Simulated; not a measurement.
# MoTe₂: electron bands by PBE and HSE06

A single layer of MoTe₂ with a hexagonal cell, 3.6 Å from its lowest to its highest nuclei; a = 3.555 Å in the plane. The same cell and path were run with PBE and HSE06. Each set has its zero at its own valence-band top.

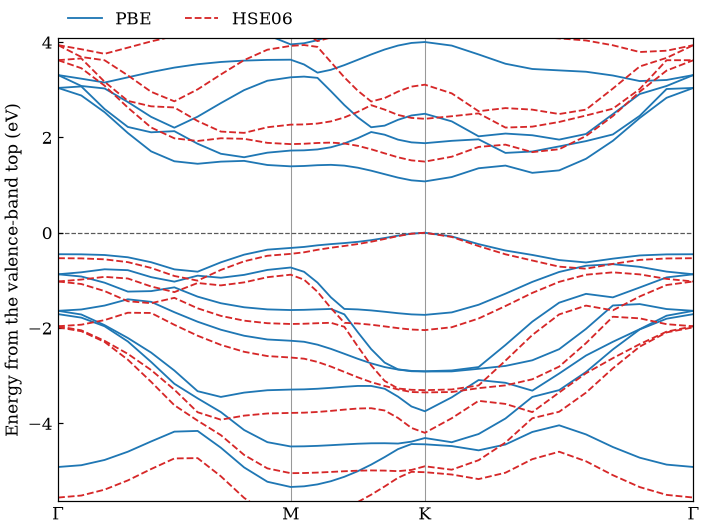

| functional | gap on the path (eV) | smallest vertical gap (eV) | valence top | conduction bottom |
| --- | --- | --- | --- | --- |
| PBE | 1.08 | 1.08 | K | K |
| HSE06 | 1.49 | 1.49 | K | K |

HSE06 gives the widest gap on this path, 1.49 eV, and PBE the narrowest, 1.08 eV: 0.41 eV apart. Both band edges stay at the same points. Spin–orbit coupling is left out.

Values given without a source come from calculations.

Wall times of the underlying runs (SCF and bands, Te2Mo, 3 atoms, cutoff 420 eV), all on 12 threads of Intel Xeon 6975P-C (Granite Rapids), shared host:

| level | k-mesh | wall time |
| --- | --- | --- |
| PBE | 12×12×1 | 25 s |
| HSE06 | 6×6×1 | 1.7 min |
